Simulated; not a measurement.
C$_{2}$H$_{7}$NO: several calculations on one system

## 1. Relaxation

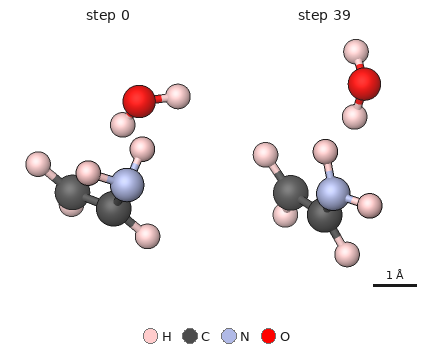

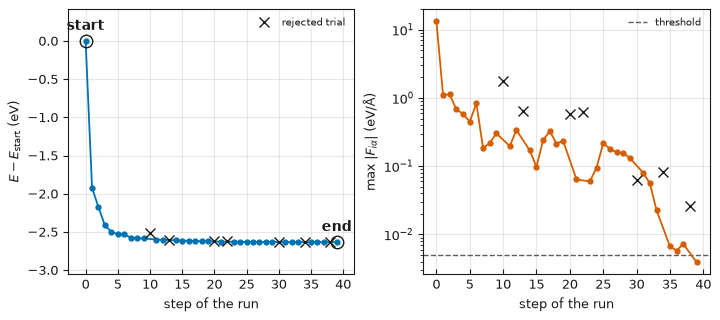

First and last geometry of a relaxation of C₂H₇NO (started from a transition state, displaced along its imaginary mode), with the history of the run. Style: ball-and-stick. Shown from a free direction.

Level of theory: RKS PBE0-D4/def2-TZVP. Set-up: force threshold 0.005 eV/Å; at most 200 steps.

### What do the curves and the structures tell?

It converged. After 32 accepted moves (39 points after the start) the energy has fallen by 2.633 eV. The largest force component goes from 14 to 0.0039 eV/Å. The line search rejected the trial steps at points 10, 13, 20, 22, 30, 34, 38 of the run, counted from 0. An H atom moves most after the best rigid fit: 1.59 Å. Largest moves by element: H 1.59 Å, O 0.46 Å, N 0.31 Å, C 0.19 Å. Among the contacts that change: H–O 0.788 → 0.968 Å, C–N 1.438 → 1.372 Å, C–C 1.310 → 1.339 Å, H–N 0.977 → 1.006 Å. Among the angles between lasting bonds that change: C–N–H 95.1° → 115.7°, C–N–H 105.0° → 115.6°, H–N–H 103.2° → 112.3°. The run took roughly 4 core-minutes on a shared host.

## 2. Relaxation

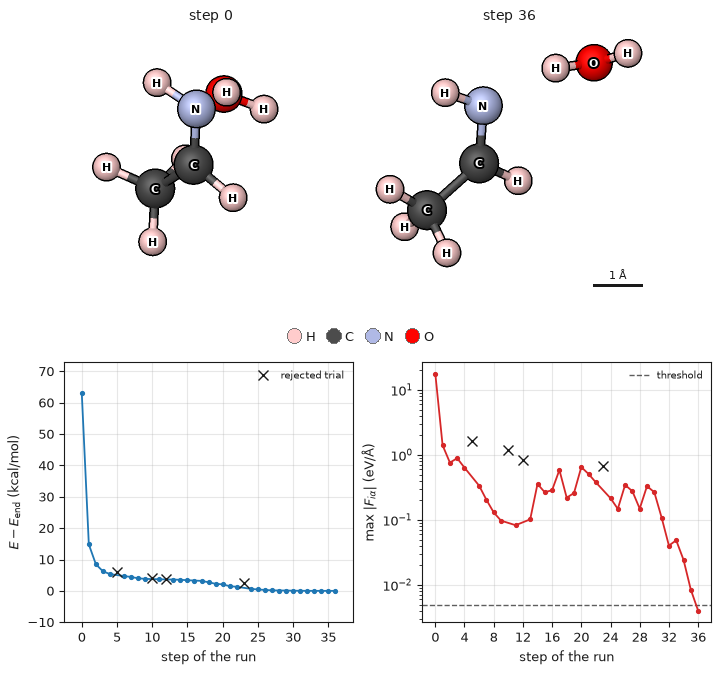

First and last geometry of a relaxation of C₂H₇NO (started from a transition state, displaced along its imaginary mode), with the history of the run. Style: ball-and-stick. Shown from a free direction.

All numbers below come from RKS PBE0-D4/def2-TZVP. (force threshold 0.005 eV/Å; at most 200 steps)

Did the run converge, and what did it change?

It converged. The largest move after the best rigid fit is that of an H atom, 2.17 Å. By element the largest moves are H 2.17 Å, O 1.64 Å, N 1.05 Å, C 1.01 Å. Near-neighbour distances that change, for instance: H–O 0.779 → 0.975 Å, H–N 1.047 → 1.020 Å, C–N 1.240 → 1.264 Å, C–H 1.111 → 1.094 Å. Bond angles that change, for instance: H–C–C 88.4° → 110.0°, H–C–H 123.3° → 106.6°, H–O–H 110.0° → 105.0°. The energy falls by 63.0 kcal/mol in 32 accepted moves (36 points after the start). Largest force component: 18 eV/Å at the start, 0.004 eV/Å at the end. The line search rejected the trial steps at points 5, 10, 12, 23 of the run, counted from 0. The run took of the order of 4 core-minutes on a shared host.

## 3. Reaction

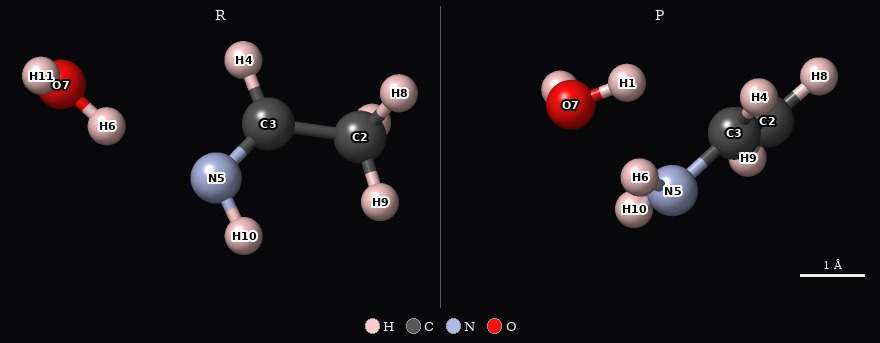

Reactant (R) and product (P) of one elementary step of C2H7NO. The picture is a ball-and-stick view, seen from a free direction.

Stationary points at PBE0-D4/def2-TZVP, single-point energies with CCSD(T)/CBS, BLYP-D4, wB97M-V, wB97X-V (def2-TZVPP where no basis is named). The energies are electronic, without zero-point or thermal terms, and both ends are the minima reached downhill from the saddle, with any fragments still in contact. CCSD(T)/CBS stands for a frozen-core estimate: MP2 correlation extrapolated from def2-TZVPP and def2-QZVPP, CCSD(T) minus MP2 from the smaller set.

What is the transition state like, and how high is the barrier?

From R over the saddle to P, bonds form: H1–O7 (5.23 → 1.19 → 0.97 Å), N5–H6 (1.91 → 1.43 → 1.01 Å). Bonds break: H1–C2 (1.09 → 1.55 → 2.34 Å), H6–O7 (0.98 → 1.15 → 3.43 Å). The saddle has one imaginary mode, 1840i cm⁻¹. With CCSD(T)/CBS the barrier is 60.0 kcal/mol from R and 55.4 kcal/mol from P, and P lies 4.6 kcal/mol above R.

```tsv
level	barrier from R (kcal/mol)	barrier from P (kcal/mol)	P less R (kcal/mol)
CCSD(T)/CBS	60.0	55.4	4.6
BLYP-D4	52.0	48.4	3.6
wB97M-V	56.9	53.2	3.6
wB97X-V	58.0	53.4	4.6
```

Against CCSD(T)/CBS, wB97X-V comes closest on the barrier from R (−2.0 kcal/mol) and BLYP-D4 misses most (−8.0 kcal/mol).

The saddle point in the same view, with dashed sticks for the bonds that form or break:

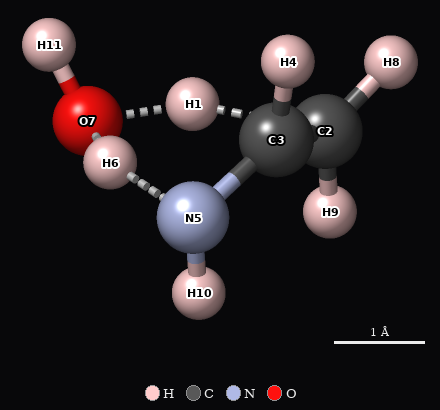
